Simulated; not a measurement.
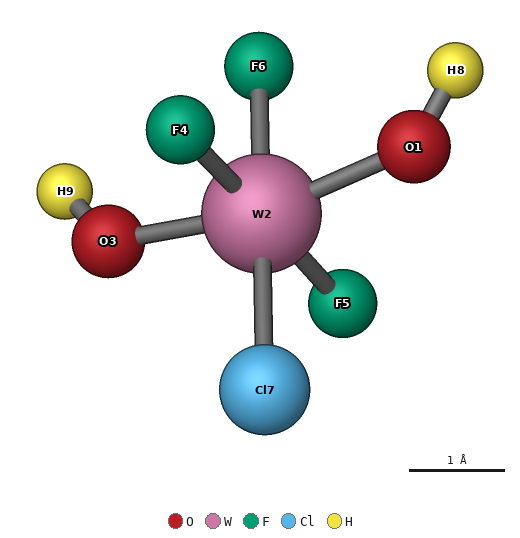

The input geometry (ball-and-stick view, seen at a tilt; atoms are numbered from 1 in the order of the input). Sticks mark near contacts. Bond lengths as drawn: Cl–W 2.27 Å, F–W 1.86 to 1.90 Å, H–O 0.96 Å and O–W 1.85 Å.

# Run report: WH₂ClO₂F₃, single-point calculation

The run: single-point calculation of WH₂ClO₂F₃, multiplicity 2, SMILES [OH][W]([OH])([F])([F])([F])[Cl]. Method and program: UKS revPBE-d3bjatm/ANO-RCC-VTZP.

The geometry comes from this level: PBE0-D4/def2-TZVP.

### Input file
```yaml
crystal:
  periodic: [false, false, false]
  atoms:
    - {symbol: O, position_ang: [-1.613375, -0.042024, 0.870357]}
    - {symbol: W, position_ang: [-0.030574, -0.231215, -0.070528]}
    - {symbol: O, position_ang: [1.615836, 0.060258, -0.864709]}
    - {symbol: F, position_ang: [-0.883833, 0.316232, -1.626267]}
    - {symbol: F, position_ang: [0.812961, -0.851787, 1.462884]}
    - {symbol: F, position_ang: [0.208177, 1.571784, 0.480037]}
    - {symbol: Cl, position_ang: [-0.315917, -2.386704, -0.728869]}
    - {symbol: H, position_ang: [-1.959994, 0.716340, 1.347220]}
    - {symbol: H, position_ang: [2.166719, 0.847126, -0.870125]}
basis:
  gaussian: {orbitals: ANO-RCC-VTZP}
magnetization: {spin_polarized: true, initial_magnetization: 1}
hamiltonian: {xc: {name: revPBE}, dispersion: d3bjatm}
output: {forces: true}
```

Run on 4 threads of Arm Neoverse V2, 23 GiB of memory available, shared host.

Run as:
```bash
dft run in.yaml --threads 4 --pin off --events-out ev --progress --plain --max-ram 11315MiB
```

### What the program printed
```
Error: a molecule whose nuclei and cores have a total charge of 136 cannot have a net charge of 0 together with 1 unpaired electrons
```

### Outcome

- outcome: refused by the program

### What went wrong

The input was spoiled on purpose: the charge and multiplicity don't fit the number of electrons. The program refused the input: “a molecule whose nuclei and cores have a total charge of 136 cannot have a net charge of 0 together with 1 unpaired electrons”

The run behind this (9 atoms in its input) lasted 0.05 s of wall time on 4 threads of Arm Neoverse V2. The machine was shared, so the time is rough. The program was a development build.
